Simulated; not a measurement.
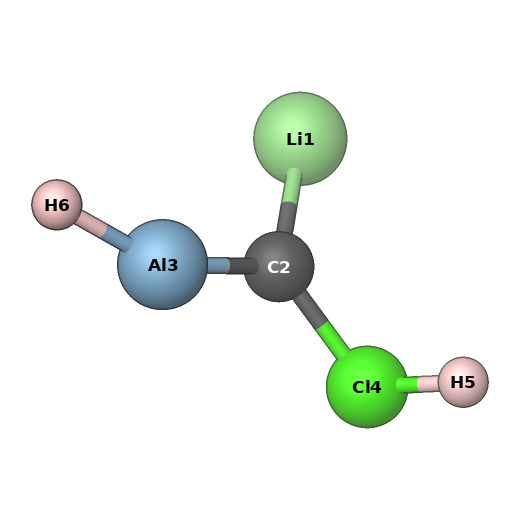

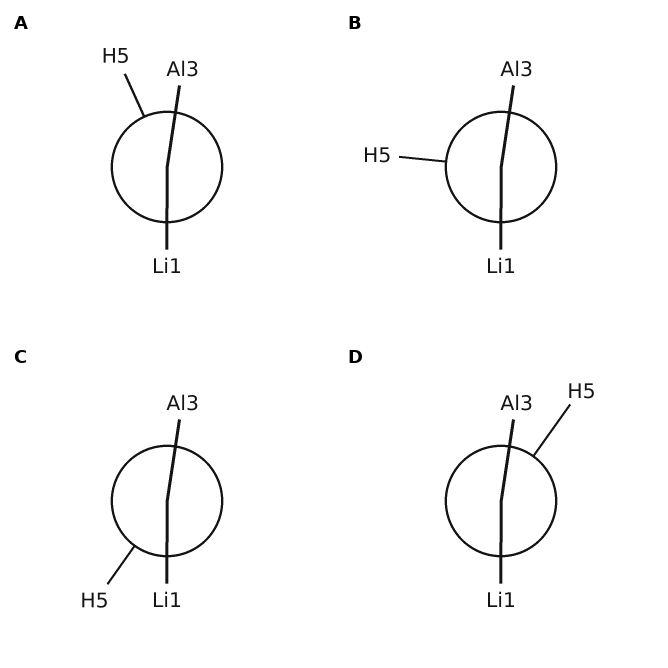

Atoms fade into the background with distance from the viewer. Bonds that would overlap in a projection are set slightly apart. The species has charge +1 and is a spin singlet. The geometry was computed by an optimisation with PBE-D4/def2-SVP. No frequency run is at hand to confirm it as a minimum.

Which Newman projection shows the view along C2–Cl4, with C2 in front?

B. The torsion angle Al3–C2–Cl4–H5 is −93°, about perpendicular.

Time and hardware: the run behind this (6 atoms in its input) took 11 s of wall time on 2 threads of Intel Xeon 6975P-C. The host was shared, and the program was a development build.
